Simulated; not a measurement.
# CH₇FOSi₂: what the fields show

```xyz
12

O    -2.4293   -0.6554    1.4341
Si   -1.5379   -0.0530    0.1523
Si    0.7836   -0.2196    0.5069
C     1.6494    0.2356   -1.1333
F     1.0769    1.3917   -1.6341
H    -2.3610   -0.1775    2.2657
H    -1.9061   -0.8851   -1.0281
H    -1.8833    1.3755   -0.1363
H     1.1900   -1.6086    0.8940
H     1.2342    0.7142    1.5877
H     1.5277   -0.5734   -1.8752
H     2.7328    0.4002   -0.9998
```

Computed with RKS PBE0/def2-SVP.

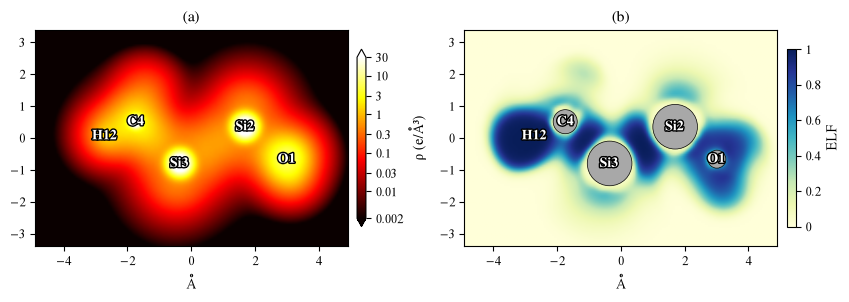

Figure 1. (a) electron density; (b) ELF on the plane of atoms Si2, Si3 and C4. Grey discs cover the atomic cores in the ELF map.

Interpret the plot.

Answer. The plane passes through O, Si, C and H nuclei. Si–O (1.67 Å): the density is about 1.1 e/Å³ at the midpoint; the ELF peaks at about 0.90 between the atoms (a shared but strongly polarised pair). C–Si (1.91 Å): ρ is about 0.94 e/Å³ halfway; the ELF peaks at about 1 between the atoms (localised, covalent bonding). Si–Si (2.35 Å): ρ at the midpoint is about 0.65 e/Å³; the ELF peaks at about 1 between the atoms: a shared electron pair. C–H (1.10 Å): the density is about 2 e/Å³ at the midpoint; the ELF climbs to about 1 towards the hydrogen, as it does in any bond to H (a covalent bond by its length). The ELF also peaks beside O1, away from the bonds: lone-pair regions.

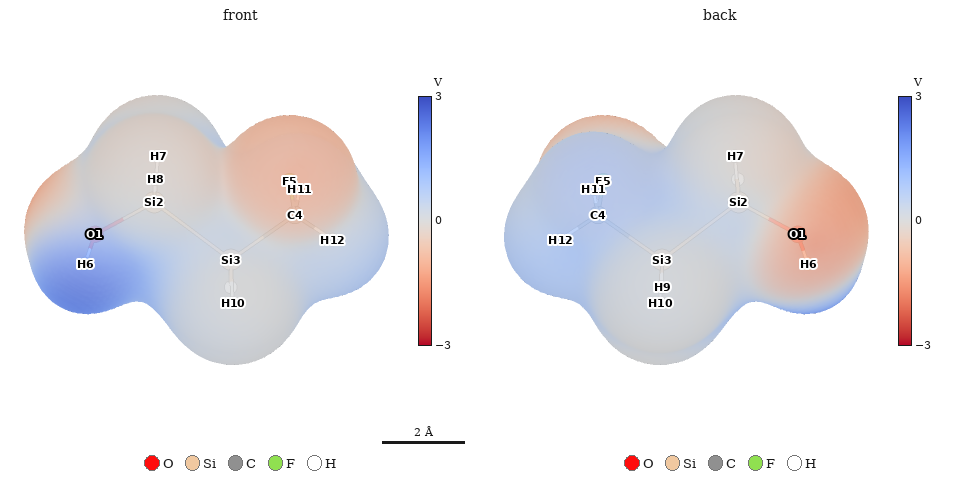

Figure 2. The electrostatic potential painted on the density surface at 0.001 e/bohr³, seen from the front and from behind; red is negative and blue positive.

Which sites attract a positive test charge, and which a negative one?

Answer. A positive charge is drawn to the negative regions and a negative charge to the positive ones. The most negative region (about −1.3 V) lies over O1, the most positive (about +2.1 V) over H6. O1 is a likely acceptor of a hydrogen bond.

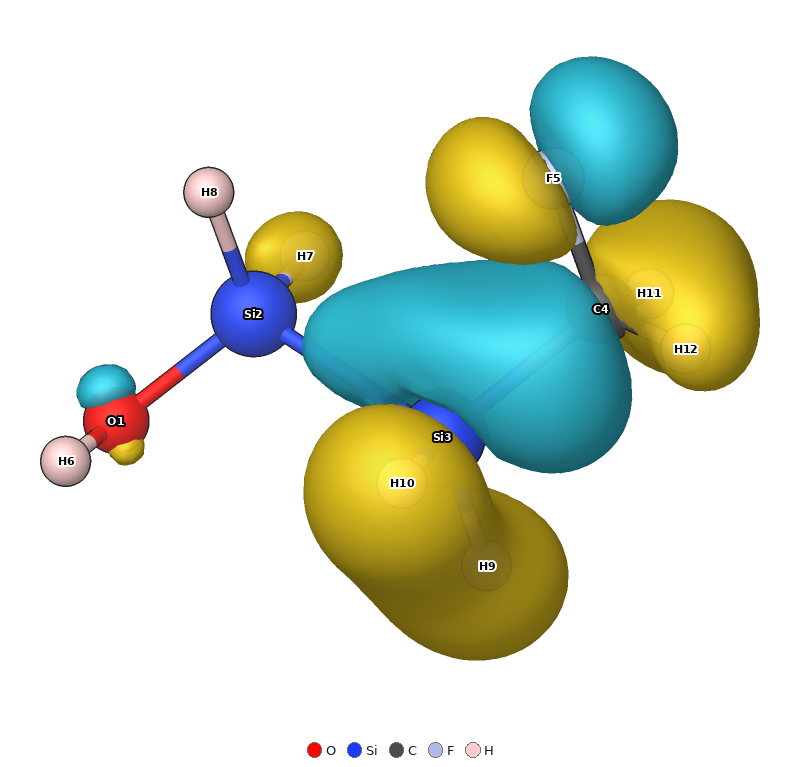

Figure 3. The HOMO−1 at ±0.08 Å⁻³ᐟ² (yellow and cyan are the two phases), seen at a tilt.

What is the character of this orbital?

Answer. Its weight (Hirshfeld) is mainly on F5 (about 30 %), C4 (about 25 %) and Si3 (about 25 %). Its energy is −8.68 eV.

Cost: the PBE0/def2-SVP relaxation behind this (12 atoms in its input) took 29 s (wall time) on 2 threads of AMD EPYC 7R13 (Zen 3), with a peak memory of 0.29 GiB. The command was `dft run input.yaml --threads 2 --pin off --max-ram 3072MiB --backend cpu --events-out ev --progress --plain --runs-dir out`. The host was shared with other jobs. The program was a development build.
